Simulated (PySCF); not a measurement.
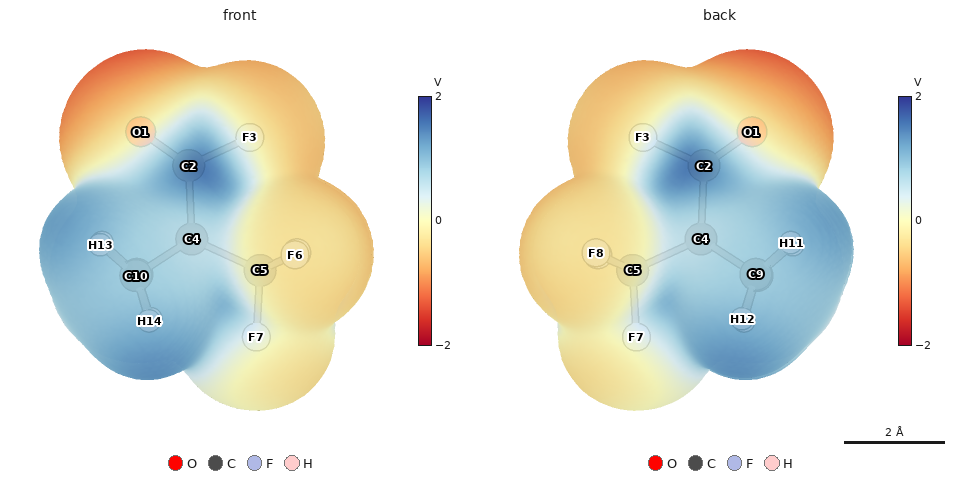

The picture shows: C5H4F4O. The molecular electrostatic potential painted on the density surface at 0.002 e/bohr³, seen from the front and from behind; the colour scale runs from red (negative) to blue (positive).

Geometry: GFN2-xTB.

Theory: PBE0/pcSseg-1, SCF density, gas phase, non-relativistic in PySCF.

```xyz
14

O    -2.1788    1.2771   -0.0895
C    -0.9995    1.3118   -0.0441
F    -0.3537    2.5001   -0.0216
C    -0.0668    0.1638   -0.0052
C     1.4112    0.4812    0.0490
F     1.7469    1.1804    1.1394
F     2.1511   -0.6384    0.0770
F     1.8266    1.1789   -1.0145
C    -0.5003   -1.0850   -0.7569
C    -0.5542   -1.0792    0.7229
H    -1.4261   -1.0076   -1.3065
H     0.2762   -1.6472   -1.2534
H    -1.5175   -0.9987    1.2032
H     0.1844   -1.6376    1.2780
```

Which sites attract a positive test charge, and which a negative one?

A positive charge is drawn to the negative regions and a negative charge to the positive ones. The most negative region (about −1.2 V) lies over O1, the most positive (about +1.5 V) over the π face of C2. O1 is a likely acceptor of a hydrogen bond.

A run of the PBE0/pcSseg-1 NMR shielding calculation behind this (14 atoms in its input) needed 27 s of wall time on one thread of Arm Neoverse V2, with a peak memory of 0.84 GiB. The host was shared with other jobs.
